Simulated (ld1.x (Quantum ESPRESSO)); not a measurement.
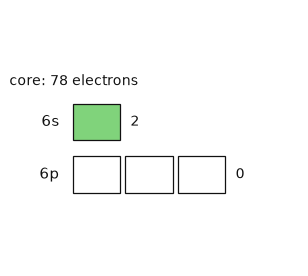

*The valence shells of the reference configuration: a box for each of the 2l + 1 orbitals, shaded by the share of the shell that is filled, with the electron count at the right.*

**Tl: pseudopotential generation (part 1 of 2)**

Thallium (Tl, Z = 81), core [Xe] 4f14 5d10, reference valence 6s2 6p0 (an ion of charge +1), valence charge 3. Computed at this level: ultrasoft potential, PBE, scalar-relativistic, made with ld1.x (Quantum ESPRESSO) 7.5.

**The input**
```
 &input
   title='Tl', zed=81., rel=1, dft='PBE', iswitch=3,
   config='[Xe] 4f14 5d10 6s2 6p0 6d-2',
   nld=3, rlderiv=3.10, eminld=-3.0, emaxld=5.0, deld=0.02
 /
 &inputp
   pseudotype=3, tm=.true., lloc=-1, rcloc=2.60,
   nlcc=.true., rcore=2.10,
   file_pseudopw='Tl.UPF', file_wfcaegen='ae.wfc', file_wfcncgen='nc.wfc', file_beta='beta', file_chi='chi', file_wfcusgen='us.wfc'
 /
6
6S  1  0   2.00   0.00  2.00  2.35  0.0
6S  1  0   0.00  -0.55  2.00  2.35  0.0
6P  2  1   0.00   0.00  2.65  2.85  0.0
6P  2  1   0.00   1.65  2.65  2.85  0.0
6D  3  2  -2.00   0.35  2.55  2.80  0.0
6D  3  2  -2.00   1.70  2.55  2.80  0.0
 &test
   configts(1)='6s2 6p0'
 /
```

**Input of the test run**
```
 &input
   title='Tl', zed=81., rel=1, dft='PBE', iswitch=2,
   config='[Xe] 4f14 5d10 6s2 6p0 6d-2'
 /
 &test
   file_pseudo='Tl.UPF', nconf=8,
   configts(1)='6s2 6p0',
   configts(2)='6s2 6p1',
   configts(3)='6s1 6p0',
   configts(4)='6s2 6p0.5',
   configts(5)='6s1 6p1',
   configts(6)='6s2 6p1.3',
   configts(7)='6s0 6p3',
   configts(8)='6s1 6p2'
 /
```

Hardware: 1 CPU thread, shared host.

Launched with:
```bash
ld1.x < Tl.in > Tl.out
```

**Log**
```
     Program LD1 v.7.5
     --------------------------- All-electron run ----------------------------

     Tl
     scalar relativistic calculation

     atomic number is 81.00
     dft =PBE   lsd =0 sic =0 latt =0  beta=0.20 tr2=1.0E-14
     Exchange-correlation= PBE
                           (   1   4   3   4   0   0   0)
     mesh =1281 r(mesh) = 100.03807 a.u. xmin = -7.00 dx = 0.01250
     1 Ry =  13.60569312 eV, c = 137.03599908

     n l     nl                  e(Ry)          e(Ha)          e(eV)
     1 0     1S 1( 2.00)     -6294.8696     -3147.4348    -85646.0645
     2 0     2S 1( 2.00)     -1121.2117      -560.6059    -15254.8626
     2 1     2P 1( 6.00)      -964.2109      -482.1054    -13118.7571
     3 0     3S 1( 2.00)      -268.0316      -134.0158     -3646.7553
     3 1     3P 1( 6.00)      -222.8557      -111.4279     -3032.1067
     4 0     4S 1( 2.00)       -60.2393       -30.1197      -819.5975
     4 1     4P 1( 6.00)       -45.4349       -22.7175      -618.1734
     3 2     3D 1(10.00)      -176.1119       -88.0559     -2396.1241
     5 0     5S 1( 2.00)       -10.1634        -5.0817      -138.2806
     5 1     5P 1( 6.00)        -6.1289        -3.0645       -83.3883
     4 2     4D 1(10.00)       -28.0985       -14.0493      -382.3002
     4 3     4F 1(14.00)        -8.9156        -4.4578      -121.3027
     5 2     5D 1(10.00)        -1.6724        -0.8362       -22.7546
     6 0     6S 1( 2.00)        -1.1987        -0.5993       -16.3086
     6 1     6P 1( 0.00)        -0.6020        -0.3010        -8.1901

     final scf error:  8.2E-15 reached in  26 iterations

     Etot =  -40491.520765 Ry,  -20245.760383 Ha, -550915.205618 eV

     Ekin =   45623.962143 Ry,   22811.981071 Ha,  620745.627971 eV
     Encl = -100957.463885 Ry,  -50478.731942 Ha,-1373596.272091 eV
     Eh   =   15598.280024 Ry,    7799.140012 Ha,  212225.411247 eV
     Exc  =    -756.299047 Ry,    -378.149524 Ha,  -10289.972745 eV

     normalization and overlap integrals

     s(1S/1S) =  1.000000  <r> =   0.0163  <r2> =    0.0004  r(max) =   0.0100
     s(2S/2S) =  1.000000  <r> =   0.0687  <r2> =    0.0056  r(max) =   0.0582
     s(2P/2P) =  1.000000  <r> =   0.0623  <r2> =    0.0048  r(max) =   0.0482
     s(3S/3S) =  1.000000  <r> =   0.1775  <r2> =    0.0361  r(max) =   0.1642
     s(3P/3P) =  1.000000  <r> =   0.1793  <r2> =    0.0373  r(max) =   0.1642
     s(4S/4S) =  1.000000  <r> =   0.3916  <r2> =    0.1730  r(max) =   0.3699
     s(4P/4P) =  1.000000  <r> =   0.4176  <r2> =    0.1981  r(max) =   0.3889
     s(3D/3D) =  1.000000  <r> =   0.1624  <r2> =    0.0309  r(max) =   0.1327
     s(5S/5S) =  1.000000  <r> =   0.8771  <r2> =    0.8623  r(max) =   0.8030
     s(5P/5P) =  1.000000  <r> =   1.0077  <r2> =    1.1469  r(max) =   0.9099
     s(4D/4D) =  1.000000  <r> =   0.4398  <r2> =    0.2233  r(max) =   0.3938
     s(4F/4F) =  1.000000  <r> =   0.4677  <r2> =    0.2629  r(max) =   0.3563
     s(5D/5D) =  1.000000  <r> =   1.3826  <r2> =    2.2419  r(max) =   1.1113
     s(6S/6S) =  1.000000  <r> =   2.3881  <r2> =    6.4573  r(max) =   2.0504
     s(6P/6P) =  1.000000  <r> =   3.2656  <r2> =   12.1882  r(max) =   2.6995

     ------------------------ End of All-electron run ------------------------

     --------------------- Generating US pseudopotential ---------------------

      Generating local potential from pseudized AE potential:
      Matching radius rcloc =   2.6000

      Local pseudo, rcloc= 2.600 Estimated cut-off energy=     3.52 Ry

      Computing core charge for nlcc:

       r > 2.10 : true rho core
       r < 2.10 : rho core = a sin(br)/r    a=   2.55  b=   1.27

      Integrated core pseudo-charge :   5.55

      Wfc   6S  rcut= 2.025  Using Troullier-Martins method
      Wfc-us  6S rcutus= 2.353  Estimated cut-off energy=     8.49 Ry

      Wfc   6S  rcut= 2.025  Using Troullier-Martins method
      Wfc-us  6S rcutus= 2.353  Estimated cut-off energy=     9.75 Ry

      Wfc   6P  rcut= 2.666  Using Troullier-Martins method
      Wfc-us  6P rcutus= 2.874  Estimated cut-off energy=     9.18 Ry

      Wfc   6P  rcut= 2.666  Using Troullier-Martins method
      Wfc-us  6P rcutus= 2.874  Estimated cut-off energy=    16.28 Ry

      Wfc   6D  rcut= 2.536  Using Troullier-Martins method
      Wfc-us  6D rcutus= 2.803  Estimated cut-off energy=    13.31 Ry

      Wfc   6D  rcut= 2.536  Using Troullier-Martins method
      Wfc-us  6D rcutus= 2.803  Estimated cut-off energy=    15.20 Ry

     ------------------- End of pseudopotential generation -------------------

     --------------------------- All-electron run ----------------------------

     Tl
     scalar relativistic calculation

     atomic number is 81.00
     dft =PBE   lsd =0 sic =0 latt =0  beta=0.20 tr2=1.0E-14
     Exchange-correlation= PBE
                           (   1   4   3   4   0   0   0)
     mesh =1281 r(mesh) = 100.03807 a.u. xmin = -7.00 dx = 0.01250
     1 Ry =  13.60569312 eV, c = 137.03599908

     n l     nl                  e(Ry)          e(Ha)          e(eV)
     1 0     1S 1( 2.00)     -6294.8696     -3147.4348    -85646.0645
     2 0     2S 1( 2.00)     -1121.2117      -560.6059    -15254.8626
     2 1     2P 1( 6.00)      -964.2109      -482.1054    -13118.7571
     3 0     3S 1( 2.00)      -268.0316      -134.0158     -3646.7553
     3 1     3P 1( 6.00)      -222.8557      -111.4279     -3032.1067
     4 0     4S 1( 2.00)       -60.2393       -30.1197      -819.5975
     4 1     4P 1( 6.00)       -45.4349       -22.7175      -618.1734
     3 2     3D 1(10.00)      -176.1119       -88.0559     -2396.1241
     5 0     5S 1( 2.00)       -10.1634        -5.0817      -138.2806
     5 1     5P 1( 6.00)        -6.1289        -3.0645       -83.3883
     4 2     4D 1(10.00)       -28.0985       -14.0493      -382.3002
     4 3     4F 1(14.00)        -8.9156        -4.4578      -121.3027
     5 2     5D 1(10.00)        -1.6724        -0.8362       -22.7546
     6 0     6S 1( 2.00)        -1.1987        -0.5993       -16.3086
     6 1     6P 1( 0.00)        -0.6020        -0.3010        -8.1901

     final scf error:  8.2E-15 reached in  26 iterations

     Etot =  -40491.520765 Ry,  -20245.760383 Ha, -550915.205618 eV

     Ekin =   45623.962143 Ry,   22811.981071 Ha,  620745.627971 eV
     Encl = -100957.463885 Ry,  -50478.731942 Ha,-1373596.272091 eV
     Eh   =   15598.280024 Ry,    7799.140012 Ha,  212225.411247 eV
     Exc  =    -756.299047 Ry,    -378.149524 Ha,  -10289.972745 eV

     normalization and overlap integrals

     s(1S/1S) =  1.000000  <r> =   0.0163  <r2> =    0.0004  r(max) =   0.0100
     s(2S/2S) =  1.000000  <r> =   0.0687  <r2> =    0.0056  r(max) =   0.0582
     s(2P/2P) =  1.000000  <r> =   0.0623  <r2> =    0.0048  r(max) =   0.0482
     s(3S/3S) =  1.000000  <r> =   0.1775  <r2> =    0.0361  r(max) =   0.1642
     s(3P/3P) =  1.000000  <r> =   0.1793  <r2> =    0.0373  r(max) =   0.1642
     s(4S/4S) =  1.000000  <r> =   0.3916  <r2> =    0.1730  r(max) =   0.3699
     s(4P/4P) =  1.000000  <r> =   0.4176  <r2> =    0.1981  r(max) =   0.3889
     s(3D/3D) =  1.000000  <r> =   0.1624  <r2> =    0.0309  r(max) =   0.1327
     s(5S/5S) =  1.000000  <r> =   0.8771  <r2> =    0.8623  r(max) =   0.8030
     s(5P/5P) =  1.000000  <r> =   1.0077  <r2> =    1.1469  r(max) =   0.9099
     s(4D/4D) =  1.000000  <r> =   0.4398  <r2> =    0.2233  r(max) =   0.3938
     s(4F/4F) =  1.000000  <r> =   0.4677  <r2> =    0.2629  r(max) =   0.3563
     s(5D/5D) =  1.000000  <r> =   1.3826  <r2> =    2.2419  r(max) =   1.1113
     s(6S/6S) =  1.000000  <r> =   2.3881  <r2> =    6.4573  r(max) =   2.0504
     s(6P/6P) =  1.000000  <r> =   3.2656  <r2> =   12.1882  r(max) =   2.6995

     ------------------------ End of All-electron run ------------------------

     Computing logarithmic derivative in   3.11684
     Computing logarithmic derivative in   3.11684
     Computing the partial wave expansion
     R is outside the sphere for l=    0 j= 0.00
     R is outside the sphere for l=    0 j= 0.00
     R is outside the sphere for l=    1 j= 0.00
     R is outside the sphere for l=    1 j= 0.00
     R is outside the sphere for l=    2 j= 0.00
     R is outside the sphere for l=    2 j= 0.00

     ---------------------- Testing the pseudopotential ----------------------

     Tl
     scalar relativistic calculation

     atomic number is 81.00   valence charge is  3.00
     dft =PBE   lsd =0 sic =0 latt =0  beta=0.20 tr2=1.0E-14
     mesh =1281 r(mesh) = 100.03807 xmin = -7.00 dx = 0.01250

     n l     nl             e AE (Ry)        e PS (Ry)    De AE-PS (Ry)
     1 0     6S   1( 2.00)       -1.19866       -1.19866        0.00000
     2 1     6P   1( 0.00)       -0.60196       -0.60196        0.00000

     eps = 6.8E-17  iter =  3

     Etot =  -40491.520765 Ry,  -20245.760383 Ha, -550915.205618 eV
     Etotps =    -8.254718 Ry,      -4.127359 Ha,    -112.311157 eV

     Ekin =       1.058673 Ry,       0.529337 Ha,      14.403982 eV
     Encl =      -5.675680 Ry,      -2.837840 Ha,     -77.221554 eV
     Ehrt =       1.504904 Ry,       0.752452 Ha,      20.475257 eV
     Ecxc =      -5.908349 Ry,      -2.954175 Ha,     -80.387189 eV
     (Ecc =      -4.441112 Ry,      -2.220556 Ha,     -60.424410 eV)
     Epseu=       0.765734 Ry,       0.382867 Ha,      10.418347 eV

     ---------------------- End of pseudopotential test ----------------------
```

**Output of the test run (extracts)**
```
     ---------------------- Testing the pseudopotential ----------------------

     Tl
     scalar relativistic calculation

     atomic number is 81.00   valence charge is  3.00
     dft =PBE   lsd =0 sic =0 latt =0  beta=0.20 tr2=1.0E-14
     mesh =1281 r(mesh) = 100.03807 xmin = -7.00 dx = 0.01250

     n l     nl             e AE (Ry)        e PS (Ry)    De AE-PS (Ry)
     1 0     6S   1( 2.00)       -1.19866       -1.19866        0.00000
     2 1     6P   1( 0.00)       -0.60196       -0.60196        0.00000

     eps = 6.8E-17  iter =  3

     Etot =  -40491.520765 Ry,  -20245.760383 Ha, -550915.205618 eV
     Etotps =    -8.254718 Ry,      -4.127359 Ha,    -112.311157 eV

     Ekin =       1.058673 Ry,       0.529337 Ha,      14.403982 eV
     Encl =      -5.675680 Ry,      -2.837840 Ha,     -77.221554 eV
     Ehrt =       1.504904 Ry,       0.752452 Ha,      20.475257 eV
     Ecxc =      -5.908349 Ry,      -2.954175 Ha,     -80.387189 eV
     (Ecc =      -4.441112 Ry,      -2.220556 Ha,     -60.424410 eV)
     Epseu=       0.765734 Ry,       0.382867 Ha,      10.418347 eV

     ---------------------- End of pseudopotential test ----------------------

     ---------------------- Testing the pseudopotential ----------------------

     Tl
     scalar relativistic calculation

     atomic number is 81.00   valence charge is  3.00
     dft =PBE   lsd =0 sic =0 latt =0  beta=0.20 tr2=1.0E-14
     mesh =1281 r(mesh) = 100.03807 xmin = -7.00 dx = 0.01250

     n l     nl             e AE (Ry)        e PS (Ry)    De AE-PS (Ry)
     1 0     6S   1( 2.00)       -0.70160       -0.69088       -0.01073  !
     2 1     6P   1( 1.00)       -0.17421       -0.16809       -0.00612  !

     eps = 3.3E-12  iter =201

     Etot =  -40491.900530 Ry,  -20245.950265 Ha, -550920.372581 eV
     Etotps =    -8.630732 Ry,      -4.315366 Ha,    -117.427090 eV
     dEtot_ae =      -0.379765 Ry
     dEtot_ps =      -0.376014 Ry,   Delta E=      -0.003751 Ry

     Ekin =       1.374443 Ry,       0.687221 Ha,      18.700246 eV
     Encl =      -7.387547 Ry,      -3.693773 Ha,    -100.512695 eV
     Ehrt =       2.803154 Ry,       1.401577 Ha,      38.138858 eV
     Ecxc =      -6.287391 Ry,      -3.143696 Ha,     -85.544318 eV
     (Ecc =      -4.441112 Ry,      -2.220556 Ha,     -60.424410 eV)
     Epseu=       0.866609 Ry,       0.433305 Ha,      11.790819 eV

     ---------------------- End of pseudopotential test ----------------------

     ---------------------- Testing the pseudopotential ----------------------

     Tl
     scalar relativistic calculation

     atomic number is 81.00   valence charge is  3.00
     dft =PBE   lsd =0 sic =0 latt =0  beta=0.20 tr2=1.0E-14
     mesh =1281 r(mesh) = 100.03807 xmin = -7.00 dx = 0.01250

     n l     nl             e AE (Ry)        e PS (Ry)    De AE-PS (Ry)
     1 0     6S   1( 1.00)       -1.86485       -1.89789        0.03304  !
     2 1     6P   1( 0.00)       -1.17805       -1.20165        0.02360  !

     eps = 7.9E-15  iter =  5

     Etot =  -40489.993497 Ry,  -20244.996748 Ha, -550894.426070 eV
     Etotps =    -6.711465 Ry,      -3.355733 Ha,     -91.314135 eV
     dEtot_ae =       1.527269 Ry
     dEtot_ps =       1.543253 Ry,   Delta E=      -0.015984 Ry

     Ekin =       0.628222 Ry,       0.314111 Ha,       8.547402 eV
     Encl =      -2.969858 Ry,      -1.484929 Ha,     -40.406980 eV
     Ehrt =       0.397124 Ry,       0.198562 Ha,       5.403144 eV
     Ecxc =      -5.200820 Ry,      -2.600410 Ha,     -70.760766 eV
     (Ecc =      -4.441112 Ry,      -2.220556 Ha,     -60.424410 eV)
     Epseu=       0.433867 Ry,       0.216934 Ha,       5.903066 eV

     ---------------------- End of pseudopotential test ----------------------
```

(Continued in part 2.) Outcome of the run: generated, with a ghost state.

The run behind this took 3.4 s of wall time on one thread (processor not recorded).
